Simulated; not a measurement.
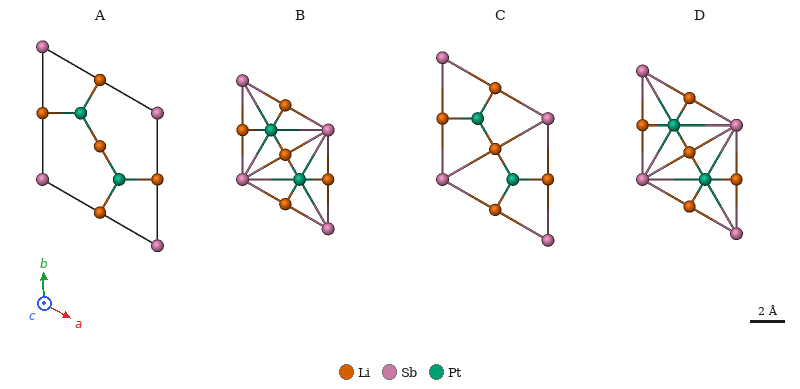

4 geometries from one relaxation of crystalline Li$_{4}$SbPt$_{2}$ (a generated structure, set up in P6/mmm) (coarse preliminary run), in shuffled order. Style: ball-and-stick. Shown: the cell of the calculation, along the c axis.

Computed with an electronic-structure code, DFT PBE, scalar-relativistic, plane waves, PAW. Settings: plane-wave cutoff 420 eV; k-point mesh 3 × 3 × 4; occupations gaussian; smearing width 0.1 eV; no spin polarisation; cell and atoms relaxed; force threshold 0.04 eV/Å; at most 70 steps.

> Put them in the order of the run, from the start to the converged end.

B, D, C, A. They are steps 0, 2, 5, 11, at +1707 meV per atom, +701 meV per atom, +232 meV per atom relative to the last. No atom moves by more than 0.005 Å relative to the cell. Cell: a = b 5.856 → 7.864 Å (+34.3 %), c 4.215 → 5.319 Å (+26.2 %). Volume +127.5 %. Among the contacts that change: Pt–Sb 3.381 → 4.540 Å, Li–Sb 2.928 → 3.932 Å, Li–Pt 1.691 → 2.270 Å, Li–Sb 2.107 → 2.659 Å. Near contacts open: Li–Sb (2.93 → 3.93 Å). The space group stays P6/mmm (No. 191). The energy falls by 1707 meV per atom in 9 accepted moves (11 points after the start). All forces vanish by symmetry, so only the cell relaxes. The pressure goes from 45.85 to 0.30 GPa. At 2 points the geometry stayed and the basis and grid were re-selected for the new cell (energy shift of 100 meV per atom at most each time). Cost: 58 s on 1 thread of Intel(R) Xeon(R) Platinum 8375C CPU @ 2.90GHz (Ice Lake) (shared host), peak memory 0.58 GiB.

Limits of the set-up: the k-point mesh may be coarse for a cell with partly filled bands.
